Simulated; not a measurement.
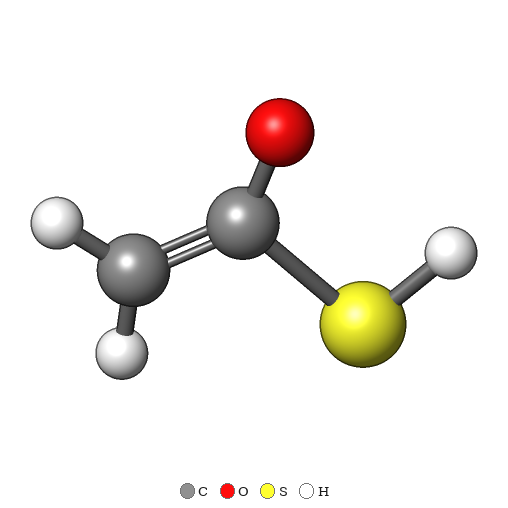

The species has charge −1 and is a spin singlet. The computed structure is the end point of a PBE0-D4/def2-TZVPD optimisation. No frequency run is at hand to confirm it as a minimum.

Give the structural formula.

SMILES: C=C([O-])S

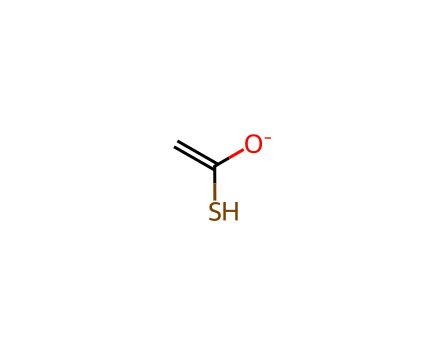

Cost: the PBE0-D4/def2-TZVPD relaxation behind this (7 atoms in its input) needed 26 s of wall time on 2 threads of Arm Neoverse V2. The host was shared, and the program was a development build.
